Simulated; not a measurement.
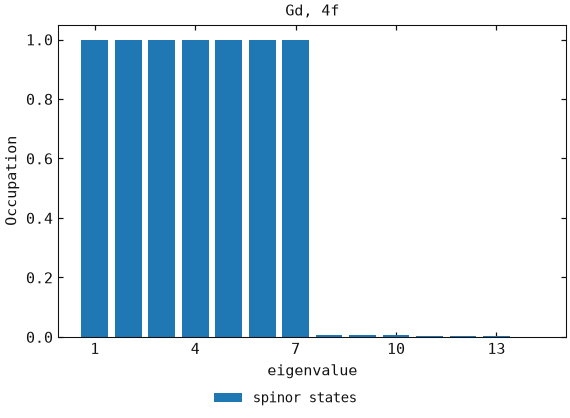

Describe the figure.

Eigenvalues of the local occupation matrix of the f shell (Löwdin-orthogonalised atomic projectors). System: Gd2CBr2 (slab), 5 atoms in the cell, M2XT2 type. Level of theory: DFT PBE+U+D3(BJ), spin-orbit coupling, plane waves, PAW, Ueff = 6 eV on Gd f, 12×12×1 k mesh.

Counting eigenvalues over 0.6 as filled, Gd has 7 filled f states (f⁷); the eigenvalues sum to 7.0.

The run is magnetic, with a net spin moment of 13.9 μB a cell, so time reversal doesn't pair the spinor levels. The run may have settled in a state above the lowest, so this need not be the ground state. Open shells can settle in several states, and this one need not be the lowest.

The PBE+U+D3(BJ) single point with spin-orbit coupling behind this (5 atoms in its input) took 6.3 min of wall time on 8 threads of Arm Neoverse N1, with a peak memory of 6.6 GiB. The host was shared, so the time is rough. The program was a development build.
